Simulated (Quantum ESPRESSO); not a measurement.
# 1T-HfSSe, 1 layer, stepped through biaxial strain, part 2 of 7

Wanted: a table for 1T-HfSSe, 1 layer against biaxial strain, and what can be fitted to it.

Quantum ESPRESSO 7.5; plane-wave DFT, PBE, GBRV ultrasoft pseudopotentials.

So far. Step 2 (Relaxing cell and ions of the reference):  The last row is no step: it is a fresh SCF in the final cell with a new plane-wave basis, +0 meV from the row before.

### 3. Relaxing the ions, -4 %

The input, m0.relax.in:

```
&control
  prefix = 'm0.relax'
  outdir = './out'
  pseudo_dir = './pseudo'
  nstep = 40
  forc_conv_thr = 0.0003
  calculation = 'relax'
  tstress = .true.
/
&system
  ibrav = 0
  nat = 3
  ntyp = 3
  ecutwfc = 50
  ecutrho = 250
  occupations = 'smearing'
  smearing = 'fd'
  degauss = 0.002
/
&electrons
  conv_thr = 1e-09
  mixing_beta = 0.4
  electron_maxstep = 120
  mixing_mode = 'plain'
/
&ions
/
ATOMIC_SPECIES
  Se  78.9710  se_pbe_v1.uspp.F.UPF
  Hf  178.4900  hf_pbe_v1.uspp.F.UPF
  S   32.0600  s_pbe_v1.4.uspp.F.UPF
CELL_PARAMETERS angstrom
  3.56508485568000 0.00000000000000 0.00000000000000
  -1.78254242784000 3.08745405120000 0.00000000000000
  0.00000000000000 0.00000000000000 18.36212157500000
ATOMIC_POSITIONS crystal
  Se  0.666666666700 0.333333333300 0.418020281900
  Hf  0.000000000000 0.000000000000 0.506512135400
  S   0.333333333300 0.666666666700 0.582076402300
K_POINTS automatic
  12 12 1 0 0 0
```

Run with:

```bash
> OMP_NUM_THREADS=1 mpirun -n 4 pw.x -nk 4 -in m0.relax.in > m0.relax.out
```

Log:

```text
[banner, memory and clock lines left out]
Program PWSCF v.7.5 starts
[citation notice left out]

[...]
Message from routine setup:
[...]
bravais-lattice index     =            0
     lattice parameter (alat)  =       6.7370  a.u.
     unit-cell volume          =    1363.9229 (a.u.)^3
     number of atoms/cell      =            3
     number of atomic types    =            3
     number of electrons       =        24.00
     number of Kohn-Sham states=           16
     kinetic-energy cutoff     =      50.0000  Ry
     charge density cutoff     =     250.0000  Ry
     scf convergence threshold =      1.0E-09
     mixing beta               =       0.4000
     number of iterations used =            8  plain     mixing
     energy convergence thresh.=      1.0E-04
     force convergence thresh. =      3.0E-04
     Exchange-correlation=  SLA  PW   PBX  PBC
                           (   1   4   3   4   0   0   0)
     nstep                     =           40

[...]
PseudoPot. # 1 for Se read from file:
     ./pseudo/se_pbe_v1.uspp.F.UPF
     Pseudo is Ultrasoft + core correction, Zval =  6.0
     Generated by new atomic code, or converted to UPF format
     Using radial grid of  877 points,  6 beta functions with:
                l(1) =   0
                l(2) =   0
                l(3) =   1
                l(4) =   1
                l(5) =   2
                l(6) =   2
     Q(r) pseudized with  8 coefficients,  rinner =    1.300   1.300   1.300
                                                       1.300   1.300

     PseudoPot. # 2 for Hf read from file:
     ./pseudo/hf_pbe_v1.uspp.F.UPF
     Pseudo is Ultrasoft + core correction, Zval = 12.0
     Generated by new atomic code, or converted to UPF format
     Using radial grid of  921 points,  8 beta functions with:
                l(1) =   0
                l(2) =   0
                l(3) =   0
                l(4) =   1
                l(5) =   1
                l(6) =   2
                l(7) =   2
                l(8) =   3
     Q(r) pseudized with  6 coefficients,  rinner =    1.200   1.200   1.200
                                                       1.200   1.200   1.200
                                                       1.200

     PseudoPot. # 3 for S  read from file:
     ./pseudo/s_pbe_v1.4.uspp.F.UPF
     Pseudo is Ultrasoft + core correction, Zval =  6.0
     Generated by new atomic code, or converted to UPF format
     Using radial grid of  907 points,  6 beta functions with:
                l(1) =   0
                l(2) =   0
                l(3) =   1
                l(4) =   1
                l(5) =   2
                l(6) =   2
     Q(r) pseudized with  8 coefficients,  rinner =    1.300   1.300   1.300
                                                       1.300   1.300

     atomic species   valence    mass     pseudopotential
     Se                6.00    78.97100     Se( 1.00)
     Hf               12.00   178.49000     Hf( 1.00)
     S                 6.00    32.06000     S ( 1.00)

      6 Sym. Ops. (no inversion) found

[...]
number of k points=    19  Fermi-Dirac smearing, width (Ry)=  0.0020
[...]
Dense  grid:    90835 G-vectors     FFT dimensions: (  36,  36, 180)

     Smooth grid:    65233 G-vectors     FFT dimensions: (  32,  32, 160)

     Check: negative core charge=   -0.000005

     Initial potential from superposition of free atoms

     starting charge      21.9999, renormalised to      24.0000

     negative rho (up, down):  1.190E-01 0.000E+00
     Starting wfcs are   21 randomized atomic wfcs

     per-process dynamical memory:    81.1 Mb

     Self-consistent Calculation

     iteration #  1     ecut=    50.00 Ry     beta= 0.40
     Davidson diagonalization with overlap
     ethr =  1.00E-02,  avg # of iterations =  4.3

     negative rho (up, down):  1.152E-01 0.000E+00

     total energy              =    -226.91693318 Ry
     estimated scf accuracy    <       1.00452035 Ry

     iteration #  2     ecut=    50.00 Ry     beta= 0.40
[...]
negative rho (up, down):  1.146E-01 0.000E+00

[...]
total energy              =    -226.93916949 Ry
     estimated scf accuracy    <       0.17736401 Ry

     iteration #  3     ecut=    50.00 Ry     beta= 0.40
[...]
negative rho (up, down):  1.151E-01 0.000E+00

[...]
total energy              =    -226.96491286 Ry
     estimated scf accuracy    <       0.05093444 Ry

     iteration #  4     ecut=    50.00 Ry     beta= 0.40
[...]
negative rho (up, down):  1.156E-01 0.000E+00

[...]
total energy              =    -226.97417889 Ry
     estimated scf accuracy    <       0.02023289 Ry

     iteration #  5     ecut=    50.00 Ry     beta= 0.40
[...]
negative rho (up, down):  1.163E-01 0.000E+00

[...]
total energy              =    -226.97665484 Ry
     estimated scf accuracy    <       0.00353364 Ry

     iteration #  6     ecut=    50.00 Ry     beta= 0.40
[...]
negative rho (up, down):  1.165E-01 0.000E+00

[...]
total energy              =    -226.97712076 Ry
     estimated scf accuracy    <       0.00055660 Ry

[...]
iteration #  9     ecut=    50.00 Ry     beta= 0.40
[...]
negative rho (up, down):  1.168E-01 0.000E+00

[...]
total energy              =    -226.97726676 Ry
     estimated scf accuracy    <       0.00000019 Ry

     iteration # 10     ecut=    50.00 Ry     beta= 0.40
[...]
negative rho (up, down):  1.168E-01 0.000E+00

[...]
total energy              =    -226.97726680 Ry
     estimated scf accuracy    <       0.00000004 Ry

     iteration # 11     ecut=    50.00 Ry     beta= 0.40
[...]
negative rho (up, down):  1.168E-01 0.000E+00

[...]
total energy              =    -226.97726681 Ry
     estimated scf accuracy    <       0.00000002 Ry

     iteration # 12     ecut=    50.00 Ry     beta= 0.40
[...]
negative rho (up, down):  1.168E-01 0.000E+00

[...]
End of self-consistent calculation

          k = 0.0000 0.0000 0.0000 (  8137 PWs)   bands (ev):

   -63.0846 -31.8110 -31.6907 -31.6907 -14.6353 -13.2545  -5.8235  -3.9559
    -3.9559  -2.4670  -0.8485  -0.8485   0.6897   0.6897   1.2254   3.5238

          k = 0.0000 0.0962 0.0000 (  8159 PWs)   bands (ev):

   -63.0840 -31.8076 -31.7074 -31.6944 -14.5474 -13.2506  -5.7225  -4.2047
    -3.9189  -2.2676  -1.4948  -1.1181   0.7139   1.0084   1.4288   3.7002

[...]
the Fermi energy is    -0.6134 ev

!    total energy              =    -226.97726681 Ry
     estimated scf accuracy    <          2.6E-10 Ry
     smearing contrib. (-TS)   =      -0.00000020 Ry
     internal energy E=F+TS    =    -226.97726661 Ry

     The total energy is F=E-TS. E is the sum of the following terms:
     one-electron contribution =    -660.26236762 Ry
     hartree contribution      =     330.55278126 Ry
     xc contribution           =    -114.06310270 Ry
     ewald contribution        =     216.79542245 Ry

     convergence has been achieved in  12 iterations

     negative rho (up, down):  1.168E-01 0.000E+00

     Forces acting on atoms (cartesian axes, Ry/au):

     atom    1 type  1   force =     0.00000000    0.00000000   -0.03117239
     atom    2 type  2   force =     0.00000000    0.00000000   -0.00297678
     atom    3 type  3   force =     0.00000000    0.00000000    0.03414917

     Total force =     0.046333     Total SCF correction =     0.000029

     Computing stress (Cartesian axis) and pressure

     negative rho (up, down):  1.168E-01 0.000E+00
          total   stress  (Ry/bohr**3)                   (kbar)     P=       29.20
   0.00022843   0.00000000   0.00000000           33.60        0.00        0.00
   0.00000000   0.00022843  -0.00000000            0.00       33.60       -0.00
   0.00000000   0.00000000   0.00013873            0.00        0.00       20.41

     BFGS Geometry Optimization
     Energy error            =      2.1E-03 Ry
     Gradient error          =      3.4E-02 Ry/Bohr

     number of scf cycles    =   1
     number of bfgs steps    =   0

     energy             new  =    -226.9772668117 Ry

     new trust radius        =       0.0341491700 bohr
     new conv_thr            =       0.0000000010 Ry

ATOMIC_POSITIONS (crystal)
Se               0.6666666667        0.3333333333        0.4171219260
Hf               0.0000000000        0.0000000000        0.5064263478
S                0.3333333333        0.6666666667        0.5830605458

[...]
NEW-OLD atomic charge density approx. for the potential

     Check: negative core charge=   -0.000005

     negative rho (up, down):  1.167E-01 0.000E+00

     per-process dynamical memory:    87.7 Mb

[...]
!    total energy              =    -226.97911814 Ry
[...]
Total force =     0.033618     Total SCF correction =     0.000079
[...]
number of bfgs steps    =   1
[...]
energy             new  =    -226.9791181444 Ry
[...]
new trust radius        =       0.0375640870 bohr
[...]
!    total energy              =    -226.98049343 Ry
[...]
Total force =     0.019774     Total SCF correction =     0.000031
[...]
number of bfgs steps    =   2
[...]
energy             new  =    -226.9804934319 Ry
[...]
new trust radius        =       0.0531130217 bohr
[...]
!    total energy              =    -226.98123700 Ry
[...]
Total force =     0.000856     Total SCF correction =     0.000020
[...]
number of bfgs steps    =   3
[...]
energy             new  =    -226.9812369968 Ry
[...]
new trust radius        =       0.0017025050 bohr
[...]
Self-consistent Calculation

     iteration #  1     ecut=    50.00 Ry     beta= 0.40
     Davidson diagonalization with overlap
     ethr =  1.00E-06,  avg # of iterations =  2.0

     Threshold (ethr) on eigenvalues was too large:
     Diagonalizing with lowered threshold

     Davidson diagonalization with overlap
     ethr =  2.08E-09,  avg # of iterations =  4.8

     negative rho (up, down):  1.168E-01 0.000E+00

     total energy              =    -226.98123740 Ry
     estimated scf accuracy    <       0.00000112 Ry

[...]
iteration #  8     ecut=    50.00 Ry     beta= 0.40
[...]
negative rho (up, down):  1.168E-01 0.000E+00

[...]
End of self-consistent calculation

          k = 0.0000 0.0000 0.0000 (  8137 PWs)   bands (ev):

   -63.2021 -31.8814 -31.7786 -31.7786 -14.4563 -13.2534  -5.7851  -3.6383
    -3.6383  -2.5344  -0.7786  -0.7786   0.7516   0.7516   1.0135   3.4866

          k = 0.0000 0.0962 0.0000 (  8159 PWs)   bands (ev):

   -63.2016 -31.8783 -31.7942 -31.7821 -14.3725 -13.2430  -5.6827  -3.9271
    -3.6077  -2.3203  -1.4205  -1.0321   0.7286   1.0459   1.2391   3.6580

[...]
the Fermi energy is    -0.6345 ev

!    total energy              =    -226.98123788 Ry
     estimated scf accuracy    <          1.5E-12 Ry
     smearing contrib. (-TS)   =      -0.00000378 Ry
     internal energy E=F+TS    =    -226.98123410 Ry

     The total energy is F=E-TS. E is the sum of the following terms:
     one-electron contribution =    -648.56923149 Ry
     hartree contribution      =     324.68127362 Ry
     xc contribution           =    -113.97822014 Ry
     ewald contribution        =     210.88494391 Ry

     convergence has been achieved in   8 iterations

     negative rho (up, down):  1.168E-01 0.000E+00

     Forces acting on atoms (cartesian axes, Ry/au):

     atom    1 type  1   force =     0.00000000    0.00000000   -0.00013515
     atom    2 type  2   force =     0.00000000    0.00000000    0.00023923
     atom    3 type  3   force =     0.00000000    0.00000000   -0.00010407

     Total force =     0.000294     Total SCF correction =     0.000003

     Computing stress (Cartesian axis) and pressure

     negative rho (up, down):  1.168E-01 0.000E+00
          total   stress  (Ry/bohr**3)                   (kbar)     P=       15.35
   0.00015501   0.00000000  -0.00000000           22.80        0.00       -0.00
   0.00000000   0.00015501  -0.00000000            0.00       22.80       -0.00
  -0.00000000  -0.00000000   0.00000298           -0.00       -0.00        0.44

     Energy error            =      8.8E-07 Ry
     Gradient error          =      2.4E-04 Ry/Bohr

     bfgs converged in   5 scf cycles and   4 bfgs steps
     (criteria: energy <  1.0E-04 Ry, force <  3.0E-04 Ry/Bohr)

     End of BFGS Geometry Optimization

     Final energy             =    -226.9812378807 Ry

     File ./out/m0.relax.bfgs deleted, as requested
Begin final coordinates

ATOMIC_POSITIONS (crystal)
Se               0.6666666667        0.3333333333        0.4145883492
Hf               0.0000000000        0.0000000000        0.5063120698
S                0.3333333333        0.6666666667        0.5857084007
End final coordinates

[...]
```

Run time: 1.9 min. Hardware: 4 MPI ranks of Arm Neoverse V1, shared host; peak memory 0.99 GiB; 7.6 min of CPU time.

Step by step:

| step | energy less that of the first step (eV) | largest force (eV/Å) |
| --- | --- | --- |
| 1 | 0.0000 | 0.8780 |
| 2 | -0.0252 | 0.6297 |
| 3 | -0.0439 | 0.3646 |
| 4 | -0.0540 | 0.0169 |
| 5 | -0.0540 | 0.0062 |

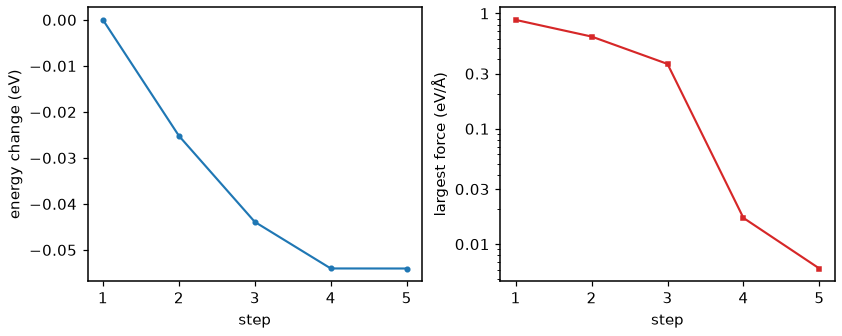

Energy and largest force along the relaxation.

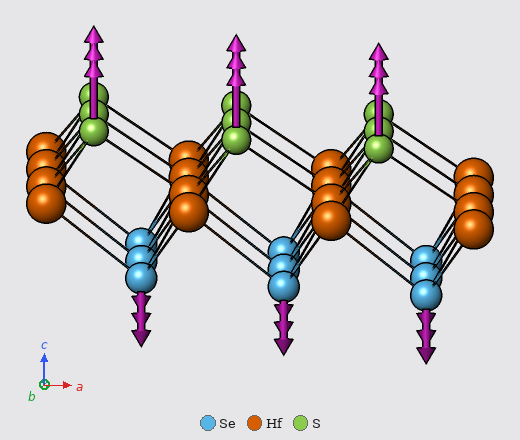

Displacements in the relaxation, exaggerated; the longest in the cell stands for 0.07 Å. 3×3×1 cells are drawn. Some periodic images of atoms are drawn too.

The atoms that moved most (Å):

| atom | dx | dy | dz | length |
| --- | --- | --- | --- | --- |
| S3 | 0.000 | 0.000 | 0.067 | 0.067 |
| Se1 | 0.000 | 0.000 | -0.063 | 0.063 |

Final coordinates:

```xyz
3
Lattice="3.5651 0.0000 0.0000 -1.7825 3.0875 0.0000 0.0000 0.0000 18.3621" Properties=species:S:1:pos:R:3
Se    1.7825    1.0292    7.6127
Hf    0.0000    0.0000    9.2970
S     0.0000    2.0583   10.7548
```

The relaxation lowers the energy by 18 meV an atom.

Read from the output:

* free energy: -3088.2371 eV
* Fermi energy: -0.6345 eV

(Continued in part 3 of 7.)

[Logs are printed without paths, hosts, clocks, repeated set-up lines and the standing remarks that a program may print on its own settings, such as how far it seeks lower states.]

[Hosts, paths, dates, database ids (printed as entryN), source tags and the programs' standing remarks are cut or masked in the printed files.]

[Maps of the electrostatic potential energy from the unnamed code leave out the sawtooth potential of an applied field or a dipole correction, so their vacuum need not be flat; planar profiles and work functions include it.]
